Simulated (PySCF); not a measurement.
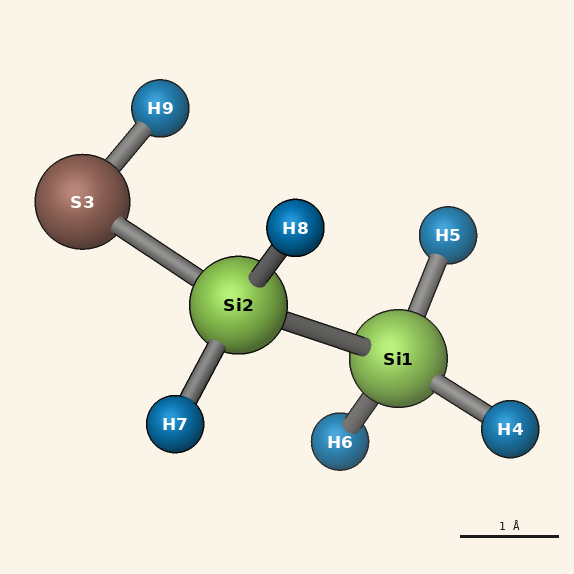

Orthographic view with a scale bar. Computed geometry: PBE0-D3(BJ)/def2-SVP optimisation. No frequency run is at hand to confirm it as a minimum.

Write Cartesian coordinates in Å in the frame of the picture: x to the right, y up, z towards the viewer, origin at the mean of the atomic positions.

```xyz
9
H6SSi2
Si   1.07  -0.56  -0.67
Si  -0.57  -0.02   0.91
S   -2.17   1.04  -0.07
H    2.22  -1.29  -0.04
H    1.58   0.70  -1.29
H    0.47  -1.42  -1.74
H   -1.22  -1.24   1.47
H    0.01   0.78   2.03
H   -1.37   2.00  -0.59
```

Timing: the PBE0-D3(BJ)/def2-SVP geometry optimisation behind this (9 atoms in its input) took 13 s (wall time) on one thread (processor not recorded).
